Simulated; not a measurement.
# CH$_{2}$FGeN: what the fields show

The calculation's input:

```
crystal:
  periodic: [false, false, false]
  atoms:
    - { symbol: "N", position_ang: [0.3155, -2.3005, 1.056] }
    - { symbol: C, position_ang: [0.148, -1.211, 0.5654] }
    - { symbol: Ge, position_ang: [-0.0698, 0.5079, -0.23] }
    - { symbol: F, position_ang: [-1.3438, 0.516, -1.3045] }
    - { symbol: H, position_ang: [1.2483, 0.8469, -1.0305] }
    - { symbol: H, position_ang: [-0.2562, 1.5767, 0.8973] }
basis:
  gaussian: { orbitals: def2-SVP }
hamiltonian:
  xc: r2scanh
relax:
  f_tol: 0.02
  max_steps: 50
output:
  orbitals: {}
```

Run with:

```sh
dft run input.yaml --threads 2 --pin off --max-ram 3072MiB --backend cpu --events-out ev --progress --plain --runs-dir out
```

The fields are those of the run's last geometry, not of the input's.

All numbers below come from RKS r2SCANh/def2-SVP.

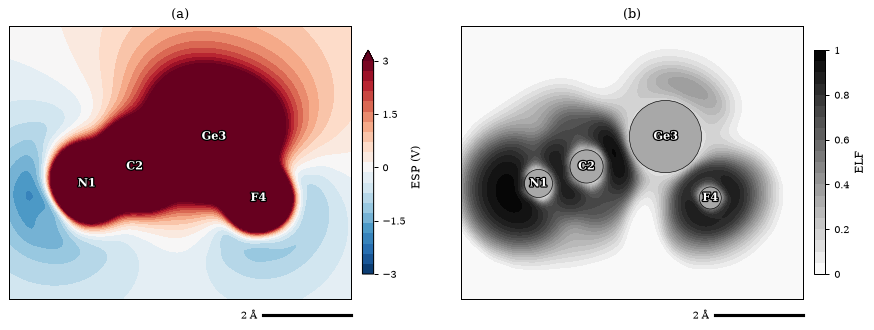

Figure 1. (a) electrostatic potential; (b) electron localisation function on the plane of atoms C2, Ge3 and F4. Grey discs cover the atomic cores in the ELF map.

### Describe what can be read from this map.

The section cuts through N, C, Ge and F sites. C–N (1.16 Å): the ELF peaks at about 0.85 between the atoms (a short, multiple covalent bond). Ge–F (1.73 Å): the ELF peaks at about 0.80 in the valence shell of F, 0.5 Å from its nucleus, and is about 0.25 at the midpoint. C–Ge (1.92 Å): the ELF peaks at about 0.95 in the valence shell of C, 0.7 Å from its nucleus, and is about 0.65 at the midpoint. The ELF also peaks beside F4 and N1, away from the bonds: lone-pair regions. In this plane, outside the dense part of the molecule, the potential is most negative (−1.9 V) near N1.

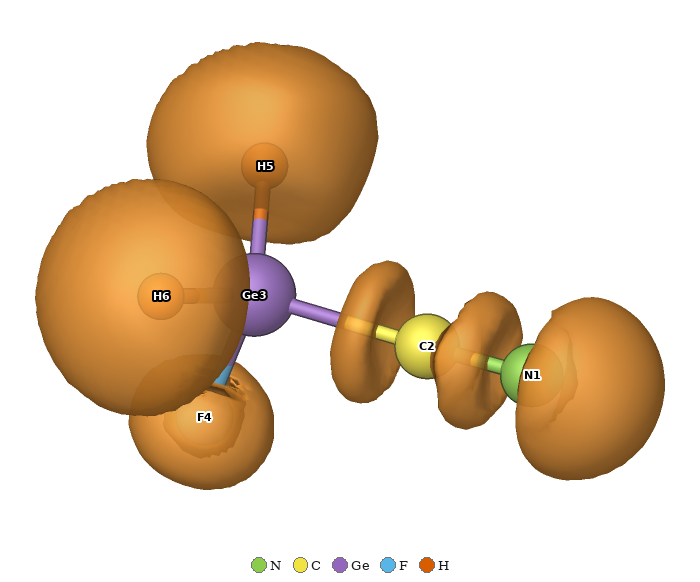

Figure 2. Isosurface of the ELF at 0.8 (orange), seen at a tilt. Only the valence region is drawn (cores and ρ < 0.01 e/Å³ removed).

### Describe the localisation domains.

The ELF exceeds this value in one region between bonded C–N atoms (shared pairs), two regions around hydrogen nuclei, one lobe of the valence shell of C pointing towards Ge (polar bonds), one lobe on N, pointing away from the bonds (lone pairs) and one region wrapped around F (its valence shell).

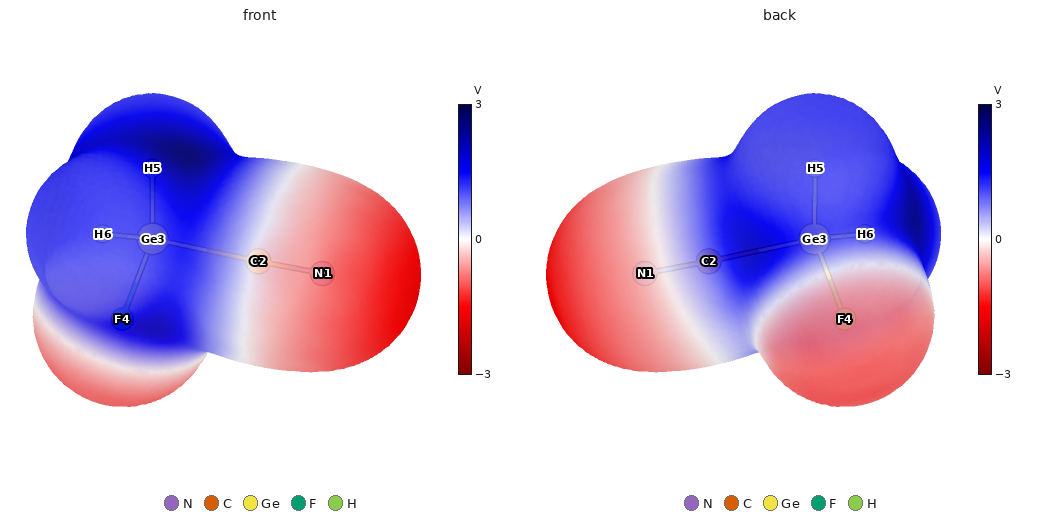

Figure 3. The electrostatic potential painted on the density surface at 0.002 e/bohr³, seen from the front and from behind; the colour scale runs from red (negative) to blue (positive).

### Which sites attract a positive test charge, and which a negative one?

A positive charge is drawn to the negative regions and a negative charge to the positive ones. The most negative region (about −1.6 V) lies over N1, the most positive (about +2.6 V) over Ge3. N1 is a likely acceptor of a hydrogen bond.

The r2SCANh/def2-SVP relaxation behind this (6 atoms in its input) needed 15 s on 2 threads of Arm Neoverse V2, with a peak memory of 0.19 GiB. The host was shared, so the time is rough. The program was a development build.
